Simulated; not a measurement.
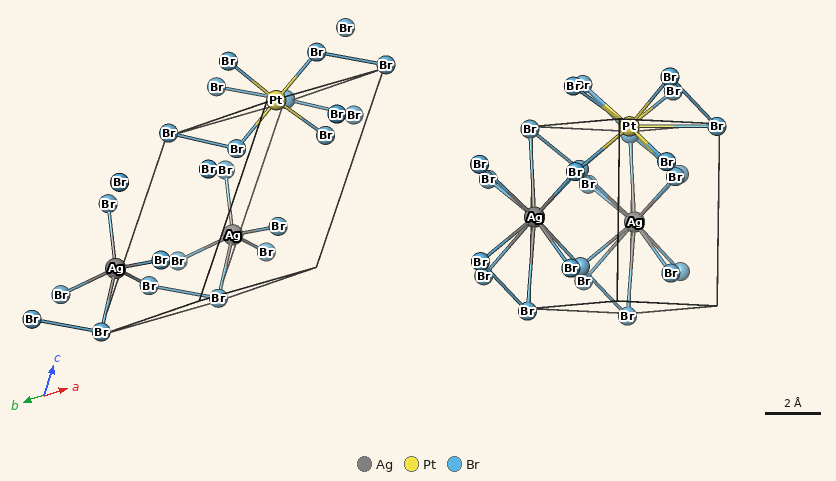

Two geometries of a crystal of AgPtBr$_{5}$ (built on the SiSnPd5-123 type type), drawn at one scale. One is the start of a relaxation, the other its converged end. The picture is a ball-and-stick view of the cell of the calculation, seen from a free direction.

These are results of DFT, PBEsol, plane waves, PAW, not measurements. (plane-wave cutoff 420 eV; k-point mesh 4 × 4 × 4; occupations fermi dirac; smearing width 0.05 eV; no spin polarisation; cell and atoms relaxed; force threshold 0.01 eV/Å; at most 120 steps)

Question: Which one is relaxed?

Answer: The left one is the relaxed one. Case: shaken. Over 42 accepted moves (50 points after the start) the energy falls by 628 meV per atom. The largest force component goes from 0.8 to 0.0065 eV/Å. Pressure: 2.19 GPa at the start and −0.01 GPa at the end. The line search rejected the trial steps at points 19, 27, 33, 38, 41 of the run. The SCF was repeated 3 times at an unchanged geometry on a basis and grid sized afresh for the cell, which shifted the energy by 17.7 meV per atom at most. The atom that moves furthest relative to the cell is a Br atom (1.87 Å roughly along −b). By element the largest moves are Br 1.87 Å, Ag 1.60 Å, Pt 0.31 Å. The drawn cell changes as follows: a 4.872 → 6.057 Å (+24.3 %), b 4.899 → 5.916 Å (+20.8 %), c 6.743 → 7.806 Å (+15.8 %), α 90.8° → 108.6°, β 89.0° → 60.2°, γ 90.4° → 89.4°; the volume changes by +40.0 %. Among the contacts that change: Ag–Br 2.927 → 6.295 Å, Ag–Br 2.878 → 6.147 Å, Br–Pt 2.632 → 4.914 Å, Ag–Br 3.273 → 5.375 Å. Bonds break, among them: Ag–Br (2.88 → 6.15 Å), Br–Pt (2.63 → 4.91 Å), Br–Pt (2.90 → 4.47 Å), Br–Pt (2.95 → 4.41 Å). Bond angles that change, for instance: Br–Ag–Br 168.1° → 103.4°, Ag–Br–Br 179.2° → 129.1°, Pt–Br–Br 65.9° → 114.6°. The space group stays P1 (No. 1). The run took 6 min on 4 threads of Arm Neoverse V1, with other jobs on the host, peak memory 0.69 GiB.
